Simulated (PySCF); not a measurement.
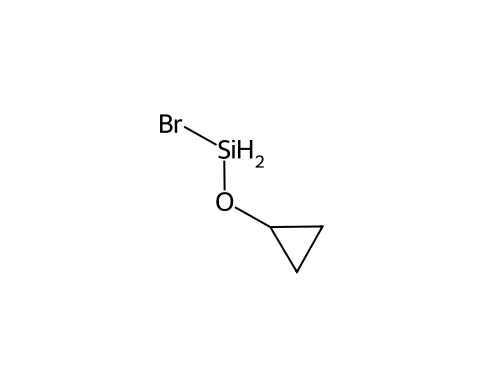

The computed structure is the end point of a GFN2-xTB optimisation. No frequency run is at hand to confirm it as a minimum. Properties computed with B3LYP/def2-SVPD, gas phase (PySCF 2.14.0). Excitations: vertical, linear response.

> What is the HOMO energy (Kohn–Sham orbital)?

−7.63 eV.

> Give the brightest of the 8 lowest singlets at this level.

6.97 eV.

> What is the LUMO energy (Kohn–Sham orbital)?

−0.10 eV.

> What is the mean static polarisability?

83.1 bohr³.

The geometry is semi-empirical. Around Br, Si such bond lengths and angles can be off by a tenth of an ångström or more and by several degrees, and values that hang on the shape move with them.

Run time: the TDDFT B3LYP/def2-SVPD run behind this (13 atoms in its input) took 26 s (wall time) on one thread (processor not recorded).
